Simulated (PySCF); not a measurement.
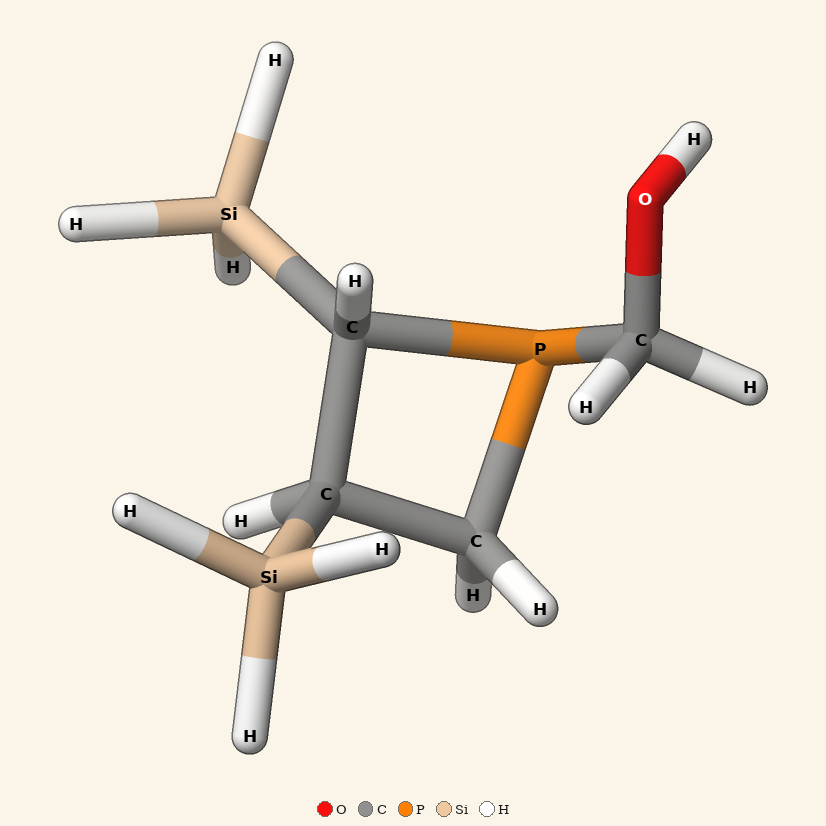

Computed geometry: PBE0-D3(BJ)/def2-SVP optimisation. No frequency run is at hand to confirm it as a minimum. Program: PySCF 2.14.0.

At this fixed geometry, give HOMO energy (eV), dipole (D) at these levels: CAM-B3LYP/def2-SVPD; PBE0/pcSseg-1; PBE0/pcSseg-1 in chloroform (IEF-PCM); PBE0/pcSseg-1 in tetrahydrofuran (IEF-PCM); ωB97X-D/pcSseg-1.

```json
{"level": "CAM-B3LYP/def2-SVPD", "HOMO energy (eV)": "−7.89", "dipole (D)": "1.46"}
{"level": "PBE0/pcSseg-1", "HOMO energy (eV)": "−6.63", "dipole (D)": "1.45"}
{"level": "PBE0/pcSseg-1 in chloroform (IEF-PCM)", "HOMO energy (eV)": "−6.52", "dipole (D)": "1.79"}
{"level": "PBE0/pcSseg-1 in tetrahydrofuran (IEF-PCM)", "HOMO energy (eV)": "−6.51", "dipole (D)": "1.86"}
{"level": "ωB97X-D/pcSseg-1", "HOMO energy (eV)": "−8.45", "dipole (D)": "1.46"}
```

Timing: 5 timed runs behind this (inputs of 21 atoms) took 30 s to 3.9 min of wall time each (median 40 s), on one thread of AMD EPYC 9R14. The hosts were shared with other jobs, which can slow a run.
